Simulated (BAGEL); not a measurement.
# CH4NOSi (SMILES [N]=CO[SiH3]), step by step

Aim: a single-point energy (UHF/ANO-RCC-MB), then a single-point energy (UHF/ANO-RCC-VDZ), then the energy (UHF/ANO-RCC-VDZP), then a single-point energy (UHF/ANO-RCC-VTZP), then a single-point energy (UHF/ANO-RCC-VQZP) of CH4NOSi. 

Program for the calculation: BAGEL 1.2.2.

2 further runs of the same task are left out: 2 set aside as unsound or not needed.

## 1. Starting point

CH4NOSi: 8 atoms, total charge 0, spin state doublet. As SMILES, `[N]=CO[SiH3]`. Geometry: relaxed at GFN2-xTB.

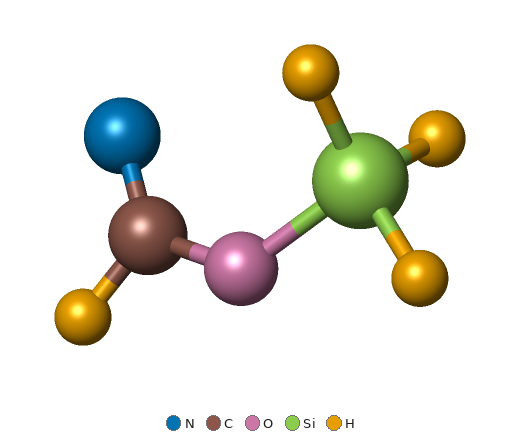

The structure, seen from a chosen angle (nitrogen blue, carbon brown, oxygen pink, silicon green, hydrogen amber).

## 2. The energy at UHF/ANO-RCC-MB (DKH2, density fitting with tzvpp-jkfit, property dipole) (run 1)

Input file calc.json:

```json
{ "bagel" : [

{
  "title" : "molecule",
  "basis" : "ano-rcc-mb.json",
  "df_basis" : "tzvpp-jkfit",
  "angstrom" : true,
  "dkh" : true,
  "geometry" : [
    { "atom" : "N", "xyz" : [    1.604470,   -0.291140,    1.358940 ] },
    { "atom" : "C", "xyz" : [    1.433900,    0.256450,    0.277920 ] },
    { "atom" : "O", "xyz" : [    0.372520,    0.385790,   -0.504430 ] },
    { "atom" : "Si", "xyz" : [   -1.157440,   -0.189330,   -0.256180 ] },
    { "atom" : "H", "xyz" : [    2.312580,    0.758700,   -0.180860 ] },
    { "atom" : "H", "xyz" : [   -1.738160,    0.331380,   -1.485460 ] },
    { "atom" : "H", "xyz" : [   -1.122820,   -1.645320,   -0.173600 ] },
    { "atom" : "H", "xyz" : [   -1.705060,    0.393470,    0.963670 ] }
  ]
},
{ "title" : "uhf", "nopen" : 1 },
{ "title" : "print", "file" : "orbitals.molden", "orbitals" : true }

]}
```

The basis set ANO-RCC-MB is read from a file made from the Basis Set Exchange's data (not shown).

Launch:

```sh
$ BAGEL_NUM_THREADS=1 BAGEL calc.json > calc.out
```

The program printed:

```text
* using 1 threads per process

  ===============================================================
  ===============================================================

  *** Geometry ***

  { "atom" : "N", "xyz" : [      3.032009,     -0.550175,      2.568024 ] },
  { "atom" : "C", "xyz" : [      2.709678,      0.484620,      0.525193 ] },
  { "atom" : "O", "xyz" : [      0.703961,      0.729037,     -0.953235 ] },
  { "atom" : "Si", "xyz" : [     -2.187245,     -0.357782,     -0.484110 ] },
  { "atom" : "H", "xyz" : [      4.370143,      1.433735,     -0.341776 ] },
  { "atom" : "H", "xyz" : [     -3.284646,      0.626217,     -2.807113 ] },
  { "atom" : "H", "xyz" : [     -2.121822,     -3.109204,     -0.328056 ] },
  { "atom" : "H", "xyz" : [     -3.222096,      0.743551,      1.821072 ] },

  Number of auxiliary basis functions:      429

  Since a DF basis is specified, we compute 2- and 3-index integrals:
    o Being stored without compression. Storage requirement is 0.003 GB

  Number of basis functions:       28
  Number of electrons      :       39

    * METHOD: MOLECULE                             0.61

  *** Open-shell HF ***

  === Nuclear Repulsion ===
   154.8164379260

      * DIIS with orbital gradients will be used.

  === UHF iteration (ano-rcc-mb.json) ===
      0       -458.69978467          0.03783003           0.07
      1       -458.78505277          0.01469872           0.10
      2       -458.79850191          0.00634715           0.08
      3       -458.80153063          0.00145684           0.06
      4       -458.80268170          0.00079871           0.13
      5       -458.80347331          0.00040887           0.11
      6       -458.80469155          0.00019242           0.10
      7       -458.80548787          0.00009374           0.08
      8       -458.80619738          0.00004186           0.06
      9       -458.80639667          0.00003614           0.07
     10       -458.80664597          0.00003392           0.08
     11       -458.80693563          0.00002431           0.08
     12       -458.80692945          0.00001013           0.08
     13       -458.80696212          0.00000822           0.08
     14       -458.80696260          0.00000190           0.20
     15       -458.80696278          0.00000109           0.11
     16       -458.80696292          0.00000051           0.15
     17       -458.80696292          0.00000021           0.10
     18       -458.80696292          0.00000013           0.09
     19       -458.80696292          0.00000002           0.12
     20       -458.80696292          0.00000001           0.18
    * SCF iteration converged.

    * S^2 (UHF) is 0.9339

    * Permanent dipole moment:
           (    0.545367,    -0.014906,     0.312449) a.u.

    * METHOD: UHF                                  3.32

    * METHOD: PRINT                                0.00

  ===============================================================
```

Run time: 4.8 s. Hardware: 1 thread of Intel Xeon at 2.50GHz (Skylake/Cascade Lake), shared host; peak memory 0.08 GiB.

## 3. The energy at UHF/ANO-RCC-VDZ (DKH2, density fitting with tzvpp-jkfit, property dipole) (run 2)

Input file calc.json:

```json
{ "bagel": [

{
  "title": "molecule",
  "basis": "ano-rcc-vdz.json",
  "df_basis": "tzvpp-jkfit",
  "angstrom": "true",
  "dkh": "true",
  "geometry": [
    { "atom": "N", "xyz": [    1.604470,   -0.291140,    1.358940 ] },
    { "atom": "C", "xyz": [    1.433900,    0.256450,    0.277920 ] },
    { "atom": "O", "xyz": [    0.372520,    0.385790,   -0.504430 ] },
    { "atom": "Si", "xyz": [   -1.157440,   -0.189330,   -0.256180 ] },
    { "atom": "H", "xyz": [    2.312580,    0.758700,   -0.180860 ] },
    { "atom": "H", "xyz": [   -1.738160,    0.331380,   -1.485460 ] },
    { "atom": "H", "xyz": [   -1.122820,   -1.645320,   -0.173600 ] },
    { "atom": "H", "xyz": [   -1.705060,    0.393470,    0.963670 ] }
  ]
},
{ "title": "uhf", "nopen": 1 },
{ "title": "print", "file": "orbitals.molden", "orbitals": "true" }

]}
```

The basis set ANO-RCC-VDZ is read from a file made from the Basis Set Exchange's data (not shown).

Launch:

```sh
$ BAGEL_NUM_THREADS=1 BAGEL calc.json > calc.out
```

The program printed:

```text
* using 1 threads per process

  ===============================================================
  ===============================================================

  *** Geometry ***

  { "atom" : "N", "xyz" : [      3.032009,     -0.550175,      2.568024 ] },
  { "atom" : "C", "xyz" : [      2.709678,      0.484620,      0.525193 ] },
  { "atom" : "O", "xyz" : [      0.703961,      0.729037,     -0.953235 ] },
  { "atom" : "Si", "xyz" : [     -2.187245,     -0.357782,     -0.484110 ] },
  { "atom" : "H", "xyz" : [      4.370143,      1.433735,     -0.341776 ] },
  { "atom" : "H", "xyz" : [     -3.284646,      0.626217,     -2.807113 ] },
  { "atom" : "H", "xyz" : [     -2.121822,     -3.109204,     -0.328056 ] },
  { "atom" : "H", "xyz" : [     -3.222096,      0.743551,      1.821072 ] },

  Number of auxiliary basis functions:      429

  Since a DF basis is specified, we compute 2- and 3-index integrals:
    o Being stored without compression. Storage requirement is 0.008 GB

  Number of basis functions:       48
  Number of electrons      :       39

    * METHOD: MOLECULE                             0.64

  *** Open-shell HF ***

  === Nuclear Repulsion ===
   154.8164379260

      * DIIS with orbital gradients will be used.

  === UHF iteration (ano-rcc-vdz.json) ===
      0       -458.83944968          0.05305724           0.12
      1       -458.96708451          0.03530290           0.11
      2       -459.00437656          0.02377058           0.15
      3       -459.03219910          0.00229956           0.14
      4       -459.03364899          0.00128272           0.12
      5       -459.03455408          0.00054385           0.14
      6       -459.03533106          0.00032931           0.11
      7       -459.03593721          0.00017968           0.13
      8       -459.03636589          0.00010219           0.12
      9       -459.03661173          0.00006691           0.11
     10       -459.03673115          0.00005254           0.14
     11       -459.03682315          0.00004294           0.14
     12       -459.03694428          0.00003967           0.13
     13       -459.03703833          0.00002764           0.15
     14       -459.03703229          0.00001242           0.12
     15       -459.03703950          0.00001374           0.13
     16       -459.03704147          0.00000378           0.14
     17       -459.03704150          0.00000135           0.12
     18       -459.03704152          0.00000034           0.14
     19       -459.03704151          0.00000015           0.14
     20       -459.03704152          0.00000005           0.14
     21       -459.03704152          0.00000002           0.13
     22       -459.03704152          0.00000001           0.13
     23       -459.03704152          0.00000001           0.13
     24       -459.03704152          0.00000000           0.12
    * SCF iteration converged.

    * S^2 (UHF) is 0.8755

    * Permanent dipole moment:
           (    0.707023,    -0.045515,     0.451812) a.u.

    * METHOD: UHF                                  4.30

    * METHOD: PRINT                                0.01

  ===============================================================
```

It took 5.7 s on 1 thread of Intel Xeon at 2.50GHz (Skylake/Cascade Lake), shared host; peak memory 0.08 GiB.

## 4. A single-point energy at UHF/ANO-RCC-VDZP (DKH2, density fitting with tzvpp-jkfit, property dipole) (run 3)

Input file job.json:

```json
{ "bagel" : [

{
  "title" : "molecule",
  "basis" : "ano-rcc-vdzp.json",
  "df_basis" : "tzvpp-jkfit",
  "angstrom" : true,
  "dkh" : true,
  "geometry" : [
    { "atom" : "N", "xyz" : [       1.604470,      -0.291140,       1.358940 ] },
    { "atom" : "C", "xyz" : [       1.433900,       0.256450,       0.277920 ] },
    { "atom" : "O", "xyz" : [       0.372520,       0.385790,      -0.504430 ] },
    { "atom" : "Si", "xyz" : [      -1.157440,      -0.189330,      -0.256180 ] },
    { "atom" : "H", "xyz" : [       2.312580,       0.758700,      -0.180860 ] },
    { "atom" : "H", "xyz" : [      -1.738160,       0.331380,      -1.485460 ] },
    { "atom" : "H", "xyz" : [      -1.122820,      -1.645320,      -0.173600 ] },
    { "atom" : "H", "xyz" : [      -1.705060,       0.393470,       0.963670 ] }
  ]
},

{
  "title" : "uhf",
  "nopen" : 1
},

{
  "title" : "print",
  "file" : "orbitals.molden",
  "orbitals" : true
}

]}
```

The basis set ANO-RCC-VDZP is read from a file made from the Basis Set Exchange's data (not shown).

Launch:

```sh
$ BAGEL_NUM_THREADS=1 BAGEL job.json > job.out
```

The program printed:

```text
* using 1 threads per process

  ===============================================================
  ===============================================================

  *** Geometry ***

  { "atom" : "N", "xyz" : [      3.032009,     -0.550175,      2.568024 ] },
  { "atom" : "C", "xyz" : [      2.709678,      0.484620,      0.525193 ] },
  { "atom" : "O", "xyz" : [      0.703961,      0.729037,     -0.953235 ] },
  { "atom" : "Si", "xyz" : [     -2.187245,     -0.357782,     -0.484110 ] },
  { "atom" : "H", "xyz" : [      4.370143,      1.433735,     -0.341776 ] },
  { "atom" : "H", "xyz" : [     -3.284646,      0.626217,     -2.807113 ] },
  { "atom" : "H", "xyz" : [     -2.121822,     -3.109204,     -0.328056 ] },
  { "atom" : "H", "xyz" : [     -3.222096,      0.743551,      1.821072 ] },

  Number of auxiliary basis functions:      429

  Since a DF basis is specified, we compute 2- and 3-index integrals:
    o Being stored without compression. Storage requirement is 0.022 GB

  Number of basis functions:       80
  Number of electrons      :       39

    * METHOD: MOLECULE                             1.21

  *** Open-shell HF ***

  === Nuclear Repulsion ===
   154.8164379260

      * DIIS with orbital gradients will be used.

  === UHF iteration (ano-rcc-vdzp.json) ===
      0       -458.96809451          0.03985263           0.23
      1       -459.11755944          0.02643765           0.30
      2       -459.15930751          0.01746006           0.22
      3       -459.18865493          0.00186370           0.27
      4       -459.19028651          0.00094433           0.23
      5       -459.19095483          0.00040260           0.22
      6       -459.19139580          0.00025875           0.19
      7       -459.19170120          0.00016550           0.20
      8       -459.19199090          0.00009327           0.20
      9       -459.19215366          0.00005229           0.18
     10       -459.19223220          0.00003297           0.21
     11       -459.19227324          0.00001998           0.35
     12       -459.19229872          0.00002049           0.24
     13       -459.19233065          0.00001622           0.36
     14       -459.19237035          0.00001084           0.37
     15       -459.19237958          0.00000639           0.28
     16       -459.19238022          0.00000337           0.27
     17       -459.19238008          0.00000179           0.36
     18       -459.19238003          0.00000133           0.39
     19       -459.19238022          0.00000064           0.22
     20       -459.19238026          0.00000024           0.23
     21       -459.19238026          0.00000014           0.26
     22       -459.19238026          0.00000006           0.37
     23       -459.19238026          0.00000003           0.29
     24       -459.19238026          0.00000001           0.26
     25       -459.19238026          0.00000001           0.26
    * SCF iteration converged.

    * S^2 (UHF) is 0.8235

    * Permanent dipole moment:
           (    0.502002,    -0.172658,     0.575471) a.u.

    * METHOD: UHF                                  9.15

    * METHOD: PRINT                                0.02

  ===============================================================
```

It took 11 s on 1 thread of Intel Xeon at 2.50GHz (Skylake/Cascade Lake), shared host; peak memory 0.1 GiB.

Run 4 isn't shown in full; the table further down has it.

## 5. The energy at UHF/ANO-RCC-VQZP (DKH2, density fitting with qzvpp-jkfit, property dipole) (run 5)

calc.json: that of step 3 with these lines changed.

```diff
@@ -4,6 +4,6 @@
   "title": "molecule",
-  "basis": "ano-rcc-vdz.json",
-  "df_basis": "tzvpp-jkfit",
-  "angstrom": "true",
-  "dkh": "true",
+  "basis": "ano-rcc-vqzp.json",
+  "df_basis": "qzvpp-jkfit",
+  "angstrom": true,
+  "dkh": true,
   "geometry": [
@@ -20,3 +20,3 @@
 { "title": "uhf", "nopen": 1 },
-{ "title": "print", "file": "orbitals.molden", "orbitals": "true" }
+{ "title": "print", "file": "orbitals.molden", "orbitals": true }
```

The basis set ANO-RCC-VQZP is read from a file made from the Basis Set Exchange's data (not shown).

Launch:

```sh
$ BAGEL_NUM_THREADS=1 BAGEL calc.json > calc.out
```

The program printed:

```text
* using 1 threads per process

  ===============================================================
  ===============================================================

  *** Geometry ***

  { "atom" : "N", "xyz" : [      3.032009,     -0.550175,      2.568024 ] },
  { "atom" : "C", "xyz" : [      2.709678,      0.484620,      0.525193 ] },
  { "atom" : "O", "xyz" : [      0.703961,      0.729037,     -0.953235 ] },
  { "atom" : "Si", "xyz" : [     -2.187245,     -0.357782,     -0.484110 ] },
  { "atom" : "H", "xyz" : [      4.370143,      1.433735,     -0.341776 ] },
  { "atom" : "H", "xyz" : [     -3.284646,      0.626217,     -2.807113 ] },
  { "atom" : "H", "xyz" : [     -2.121822,     -3.109204,     -0.328056 ] },
  { "atom" : "H", "xyz" : [     -3.222096,      0.743551,      1.821072 ] },

  Number of auxiliary basis functions:      429

  Since a DF basis is specified, we compute 2- and 3-index integrals:
    o Being stored without compression. Storage requirement is 0.406 GB

  Number of basis functions:      344
  Number of electrons      :       39

    * METHOD: MOLECULE                             4.93

  *** Open-shell HF ***

  === Nuclear Repulsion ===
   154.8164379260

      * DIIS with orbital gradients will be used.

  === UHF iteration (ano-rcc-vqzp.json) ===
      0       -458.47281273          0.02178697           2.03
      1       -458.01363338          0.03125798           2.36
      2       -457.55949132          0.03786744           2.74
      3       -459.17851904          0.00463968           2.44
      4       -459.21208283          0.00182886           2.58
      5       -459.21819227          0.00060385           2.82
      6       -459.22008579          0.00020871           2.48
      7       -459.22064927          0.00010217           2.61
      8       -459.22094752          0.00005663           2.49
      9       -459.22119957          0.00003412           1.87
     10       -459.22147096          0.00002080           2.16
     11       -459.22165133          0.00000994           2.82
     12       -459.22174613          0.00000808           3.11
     13       -459.22177801          0.00000693           2.60
     14       -459.22180708          0.00000644           2.29
     15       -459.22184048          0.00000575           2.80
     16       -459.22186678          0.00000462           3.12
     17       -459.22188172          0.00000248           2.36
     18       -459.22188114          0.00000166           3.02
     19       -459.22188148          0.00000072           2.55
     20       -459.22188131          0.00000053           2.62
     21       -459.22188161          0.00000042           3.48
     22       -459.22188185          0.00000019           2.91
     23       -459.22188187          0.00000007           3.69
     24       -459.22188187          0.00000004           3.08
     25       -459.22188187          0.00000002           2.43
     26       -459.22188187          0.00000001           2.73
    * SCF iteration converged.

    * S^2 (UHF) is 0.8192

    * Permanent dipole moment:
           (    0.483261,    -0.208428,     0.630377) a.u.

    * METHOD: UHF                                 82.59

    * METHOD: PRINT                                0.27

  ===============================================================
```

Wall time 89 s (1 thread of Intel Xeon at 2.50GHz (Skylake/Cascade Lake), shared host); peak memory 0.58 GiB.

## 6. Overview of the runs

```csv
run,level,integral approximation,energy (Eh),dipole moment (D),⟨S²⟩,wall time
1,"UHF/ANO-RCC-MB (DKH2, density fitting with tzvpp-jkfit, property dipole)",tzvpp-jkfit,-458.806963,1.60,0.934,4.8 s
2,"UHF/ANO-RCC-VDZ (DKH2, density fitting with tzvpp-jkfit, property dipole)",tzvpp-jkfit,-459.037042,2.14,0.875,5.7 s
3,"UHF/ANO-RCC-VDZP (DKH2, density fitting with tzvpp-jkfit, property dipole)",tzvpp-jkfit,-459.192380,1.99,0.824,11 s
4,"UHF/ANO-RCC-VTZP (DKH2, density fitting with tzvpp-jkfit, property dipole)",tzvpp-jkfit,-459.217822,2.08,0.819,30 s
5,"UHF/ANO-RCC-VQZP (DKH2, density fitting with qzvpp-jkfit, property dipole)",qzvpp-jkfit,-459.221882,2.09,0.819,89 s
```

## 7. Results

```
                              quantity          value
 run 5, UHF/ANO-RCC-VQZP: total energy  -459.22188 Eh
run 5, UHF/ANO-RCC-VQZP: dipole moment         2.09 D
         run 5, UHF/ANO-RCC-VQZP: ⟨S²⟩          0.819
```

**Reading.** The dipole moment (its size) runs from 1.60 D (UHF/ANO-RCC-MB) to 2.14 D (UHF/ANO-RCC-VDZ). In run 1 the basis is minimal, so the values are rough. Spin contamination of the reference: run 1 ⟨S²⟩ = 0.93, run 2 ⟨S²⟩ = 0.88. All runs together took 2.4 min, the longest 89 s.
